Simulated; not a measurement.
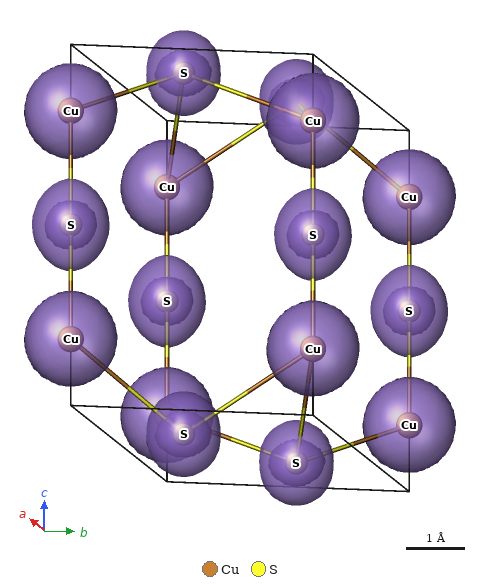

The picture shows: Cu2S3. Isosurface of the valence pseudo-density at 1 e/Å³ (purple), seen at an oblique angle. Sticks mark near contacts.

Space group P6/mmm; a structure generated by program, which may or may not match a known phase; computed without spin polarisation.

All numbers below come from an electronic-structure code, DFT PBE, scalar-relativistic, plane waves, PAW.

```
Cu S
1.0
     4.24873    0.00000    0.00000
    -2.12436    3.67951    0.00000
     0.00000    0.00000    6.68833
Cu S
2 3
Direct
  0.00000 0.00000 0.81618
  0.00000 0.00000 0.18382
  0.33333 0.66667 0.00000
  0.66667 0.33333 0.00000
  0.00000 0.00000 0.50000
```

> How is the density connected at this value?

At this value the density breaks into separate islands; it holds about 65 % of the electrons treated as valence (semicore included). It bridges none of the near contacts. It is pinched off along the sampled Cu–S (2.11 Å) contacts. On the grid the lowest density along these lines, outside the cores, is 0.71 e/Å³ (Cu–S, 2.11 Å).

> Does the calculation give a band gap?

It is gapless in this calculation (a metal or semimetal); semilocal functionals without U, or without the true magnetic order, often close the gap of such compounds.

Time and hardware: the PBE cell relaxation behind this (5 atoms in its input) took 47 s (wall time) on one thread of Intel Xeon Platinum 8375C (Ice Lake), with a peak memory of 0.57 GiB. Command: `dft run input.yaml --threads 1 --pin off --max-ram 2560MiB --backend cpu --events-out ev --progress --plain --runs-dir out`. The host was shared, and the program was a development build.
